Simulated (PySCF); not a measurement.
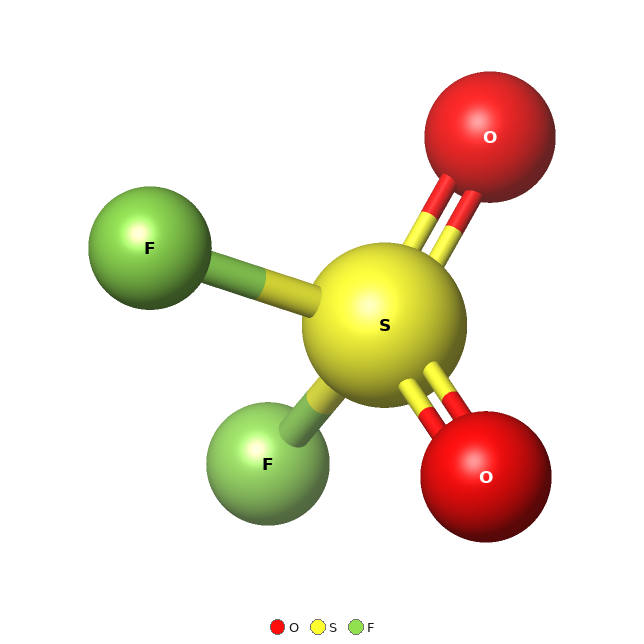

The geometry was computed by an optimisation with GFN2-xTB. No frequency run is at hand to confirm it as a minimum. Properties computed with ωB97X-D/def2-SVPD, gas phase (PySCF 2.14.0). Excitations: vertical, linear response.

What does the calculation give?

The species is SO2F2 (`O=S(=O)(F)F`).
- dipole moment: 0.57 D
- HOMO energy (Kohn–Sham orbital): −12.97 eV
- LUMO energy (Kohn–Sham orbital): 0.59 eV
- HOMO–LUMO gap: 13.56 eV
- mean static polarisability: 28.7 bohr³
- lowest vertical singlet excitation: 8.09 eV
- its oscillator strength: 0.001
- brightest of the 8 lowest singlets: 10.13 eV
- its oscillator strength: 0.06

The TDDFT wB97X-D/def2-SVPD run behind this (5 atoms in its input) took 6.5 s of wall time on one thread of Intel Xeon 6975P-C, with a peak memory of 0.48 GiB. The host was shared with other jobs, which can slow a run.
